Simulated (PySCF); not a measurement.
Frequency calculation, with input and output: GeH₂F₄

System: GeH₂F₄, SMILES [F][Ge][F].F.F.
Method: PBE0-D3(BJ)/def2-SVPD harmonic vibrations by differences of gradients, gas phase (PySCF 2.14.0).

The geometry comes from this level: PBE0-D3(BJ)/def2-SVPD.

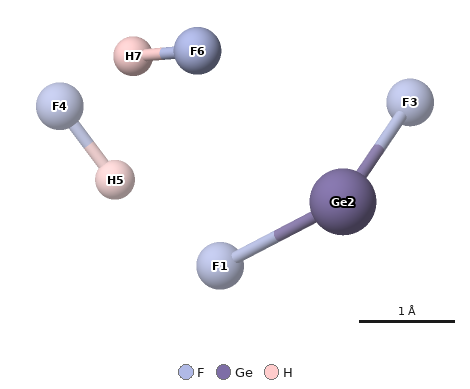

The structure (ball-and-stick view, seen at a tilt; atoms are numbered from 1 in the order of the input). Sticks mark near contacts. Bond lengths as drawn: F–Ge 1.76 to 1.86 Å and F–H 0.97 Å.

Input file:
```
{"job": {"kind": "irdft", "xc": "PBE0", "basis": "def2-SVPD", "disp": "d3bj", "grid": 2}, "charge": 0, "multiplicity": 1, "parts": [{"atoms": "0-2", "charge": 0, "multiplicity": 1}, {"atoms": "3-4", "charge": 0, "multiplicity": 1}, {"atoms": "5-6", "charge": 0, "multiplicity": 1}]}
F      1.699735    -0.461789    -0.624761
Ge     0.580383     1.005424    -0.868191
F     -0.546046     0.486346     0.386680
F      2.960929    -0.109902     1.384893
H      2.524613    -0.476159     0.598920
F      1.849474     1.925884     0.733168
H      2.363388     1.213982     1.156408
```

The first line tells a small driver script what to run in PySCF; the rest is the geometry in Å.

Run on 1 CPU thread, shared host.

Launched with:
```bash
OMP_NUM_THREADS=1 python <driver script> task.json out
```

What the program printed:
```
coarse grid: 33560 points
cycle   1  E = -2476.3608449399  dE = -5.882e-01  |g| = 9.477e-01  |ddm| = 2.646e+00
cycle   2  E = -2476.0680520267  dE =  2.928e-01  |g| = 1.643e+00  |ddm| = 2.244e+00
cycle   3  E = -2476.5050130527  dE = -4.370e-01  |g| = 2.051e-01  |ddm| = 1.283e+00
cycle   4  E = -2476.5114718178  dE = -6.459e-03  |g| = 5.643e-02  |ddm| = 1.813e-01
cycle   5  E = -2476.5119372995  dE = -4.655e-04  |g| = 1.799e-02  |ddm| = 4.524e-02
cycle   6  E = -2476.5119829907  dE = -4.569e-05  |g| = 6.243e-03  |ddm| = 1.682e-02
cycle   7  E = -2476.5119892164  dE = -6.226e-06  |g| = 1.155e-03  |ddm| = 4.545e-03
final grid: 70200 points
cycle   8  E = -2476.5119650554  dE = -1.240e-08  |g| = 1.488e-03  |ddm| = 3.355e-03
cycle   9  E = -2476.5119646849  dE =  3.705e-07  |g| = 2.132e-03  |ddm| = 2.634e-03
cycle  10  E = -2476.5119653681  dE = -6.833e-07  |g| = 2.082e-04  |ddm| = 1.499e-03
cycle  11  E = -2476.5119653743  dE = -6.224e-09  |g| = 2.261e-05  |ddm| = 1.588e-04
cycle  12  E = -2476.5119653744  dE = -7.230e-11  |g| = 8.638e-06  |ddm| = 2.352e-05
```

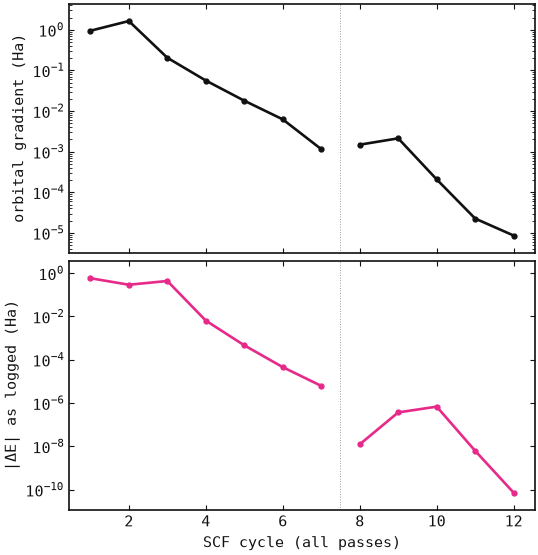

Convergence of the self-consistent field: orbital gradient and size of the energy change against the SCF cycle. The dotted line marks the change from a coarse to the final integration grid. The first 7 cycles use a coarse grid, the final grid takes over at cycle 8, and the field converges after 12 cycles in all.

```
converged SCF energy = -2476.5119653744

mode    cm-1     km/mol
  1      45.9      1.28
  2     141.9      0.90
  3     164.4     10.97
  4     189.6     11.27
  5     243.1      6.61
  6     346.7     83.09
  7     352.7     11.90
  8     499.3    150.06
  9     657.9     94.76
 10     737.4      7.76
 11     883.1    298.01
 12     909.8    219.10
 13    1221.7    162.64
 14    2961.6    471.06
 15    3255.1   1904.10
```

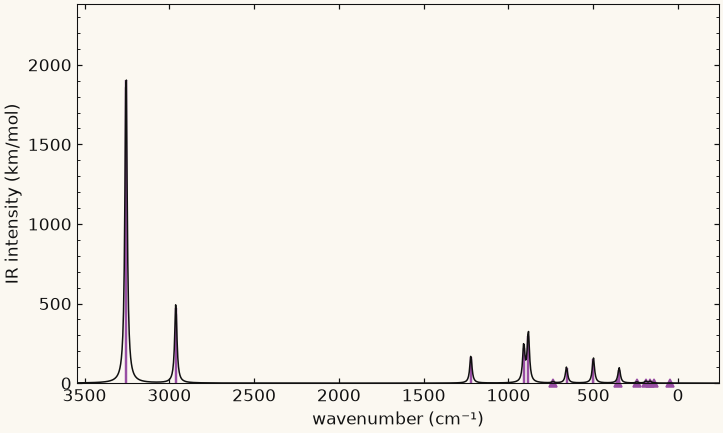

Harmonic infrared spectrum, unscaled: sticks (degenerate modes added up, dark ones marked on the axis) with a Lorentzian envelope of 16 cm⁻¹ full width, scaled to the tallest stick. 15 modes from 46 to 3255 cm⁻¹, none imaginary. The strongest line is at 3255 cm⁻¹ (1904 km/mol). All modes, in cm⁻¹ (km/mol): 46 (1.3), 142 (0.9), 164 (11.0), 190 (11.3), 243 (6.6), 347 (83), 353 (11.9), 499 (150), 658 (95), 737 (7.8), 883 (298), 910 (219), 1222 (163), 2962 (471), 3255 (1904).

Results in brief:

| quantity | value |
| --- | --- |
| outcome | converged |
| total energy | −2476.511965 hartree |
| wall time | 7.3 min |
| peak memory | 0.7 GiB |

Hardware used: one thread of Arm Neoverse V1. The machine was shared with other jobs.
